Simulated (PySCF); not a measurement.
C₆H₉FN (charge +1): excited-state calculation

- system: C₆H₉FN, charge +1
- method: TDA PBE0/def2-SVPD, vertical, gas phase, core orbitals frozen in the response (PySCF 2.14.0)

The geometry comes from this level: GFN2-xTB. It belongs to a series of runs on one base structure; here: PBE0/def2-SVPD; 6 states, TDA; conv 1e-08.

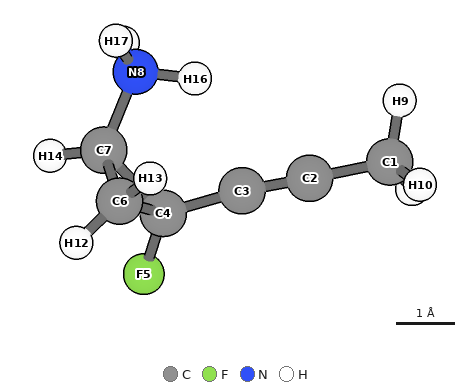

Figure 1. The input geometry (ball-and-stick view, seen at a tilt; atoms are numbered from 1 in the order of the input). Bond lengths as drawn: C–C 1.20 to 1.52 Å, C–F 1.35 Å, C–H 1.08 to 1.09 Å, C–N 1.48 Å and H–N 1.03 to 1.05 Å.

Input
```
{"job": {"kind": "uv", "xc": "PBE0", "basis": "def2-SVPD", "nstates": 6, "ntriplets": 2, "tda": true, "scf": {"conv": 1e-08}}, "charge": 1, "multiplicity": 1}
C      3.117983     0.700056     0.179122
C      1.821377     0.103623     0.047689
C      0.722151    -0.382182    -0.036849
C     -0.524299    -1.069971    -0.214927
F     -0.554392    -1.945076    -1.244893
C     -1.396300    -1.359340     0.974792
C     -1.800865    -0.275245     0.015819
N     -1.587339     1.126386     0.434151
H      3.036739     1.764846     0.393181
H      3.669608     0.214731     0.983258
H      3.666079     0.568486    -0.752974
H     -1.972162    -2.272075     0.957639
H     -1.024663    -1.090453     1.951870
H     -2.653189    -0.432110    -0.629385
H     -1.868810     1.781739    -0.306474
H     -0.558103     1.219803     0.592163
H     -2.100812     1.358813     1.295369
```

The first line tells a small driver script what to run in PySCF; the rest is the geometry in Å.

Run as:
```bash
OMP_NUM_THREADS=1 python <driver script> task.json out
```

The program's output
```
final grid: 138192 points
cycle   1  E = -387.5253926332  dE =  1.536e+00  |g| = 5.649e-01  |ddm| = 1.110e+01
cycle   2  E = -387.4841641565  dE =  4.123e-02  |g| = 7.748e-01  |ddm| = 3.942e+00
cycle   3  E = -387.5982488525  dE = -1.141e-01  |g| = 1.412e-01  |ddm| = 1.645e+00
cycle   4  E = -387.6011937527  dE = -2.945e-03  |g| = 8.208e-02  |ddm| = 3.363e-01
cycle   5  E = -387.6027714705  dE = -1.578e-03  |g| = 1.983e-02  |ddm| = 1.487e-01
cycle   6  E = -387.6028579808  dE = -8.651e-05  |g| = 4.706e-03  |ddm| = 5.141e-02
cycle   7  E = -387.6028624839  dE = -4.503e-06  |g| = 1.140e-03  |ddm| = 1.534e-02
cycle   8  E = -387.6028627750  dE = -2.911e-07  |g| = 2.417e-04  |ddm| = 2.889e-03
cycle   9  E = -387.6028627874  dE = -1.238e-08  |g| = 7.338e-05  |ddm| = 1.049e-03
cycle  10  E = -387.6028627886  dE = -1.219e-09  |g| = 2.072e-05  |ddm| = 3.602e-04
converged SCF energy = -387.6028627886

Static polarisability (au): isotropic 75.313, principal 58.059 65.513 102.366

Singlet excitations
state   eV       nm        f      main configurations
  1   5.6393    219.9   0.00424   H->L 0.64, H->L+1 0.31
  2   6.2787    197.5   0.00412   H->L+1 0.61, H->L 0.34
  3   6.4624    191.9   0.00119   H-1->L 0.42, H->L+2 0.37, H-1->L+1 0.15
  4   6.9772    177.7   0.05868   H-1->L 0.50, H-1->L+1 0.34, H->L+2 0.12
  5   7.0663    175.5   0.00766   H-1->L+2 0.77, H-1->L+4 0.08
  6   7.1991    172.2   0.00769   H->L+3 0.65, H->L+2 0.14, H->L+4 0.12

Triplet excitations (Tamm-Dancoff, eV): 5.1590 5.2492
```

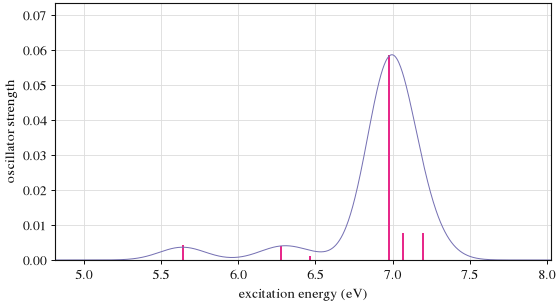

Figure 2. Computed excitations as sticks (degenerate states added up, dark ones marked on the axis), with a Gaussian envelope of 0.35 eV full width at half maximum, scaled to the tallest. Of the 6 states the lowest lies at 5.64 eV (f = 0.004); the strongest line is at 6.98 eV, or 178 nm (f = 0.059).

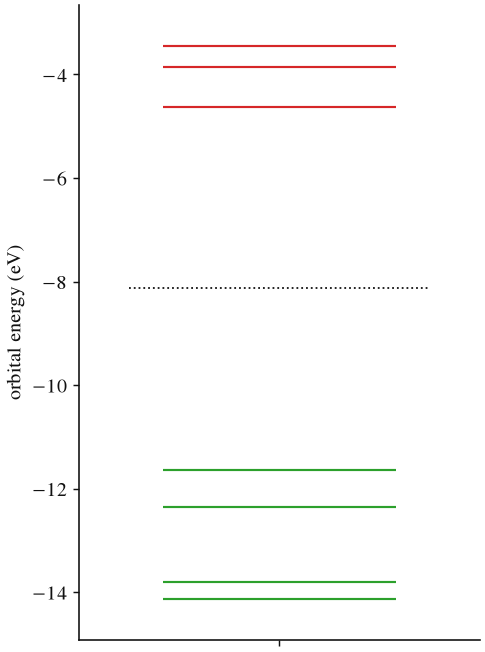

Figure 3. Orbital energies near the frontier; the dotted line parts filled from empty levels, and levels within 0.02 eV of each other stand side by side. Highest filled −11.63 eV, lowest empty −4.64 eV, 6.99 eV apart.

Key numbers

```json
{"quantity": "outcome", "value": "converged"}
{"quantity": "total energy", "value": "−387.602863 hartree"}
{"quantity": "HOMO", "value": "−11.63 eV"}
{"quantity": "LUMO", "value": "−4.64 eV"}
{"quantity": "mean polarisability", "value": "75.31 a.u."}
{"quantity": "lowest singlet excitation", "value": "5.64 eV"}
{"quantity": "hardware", "value": "1 CPU thread, shared host"}
{"quantity": "wall time", "value": "30 s"}
{"quantity": "peak memory", "value": "1.1 GiB"}
```

Settings chosen away from the usual ones: PBE0/def2-SVPD; 6 states, TDA; conv 1e-08.

Hardware: one thread of Arm Neoverse V2. The machine was shared with other jobs.
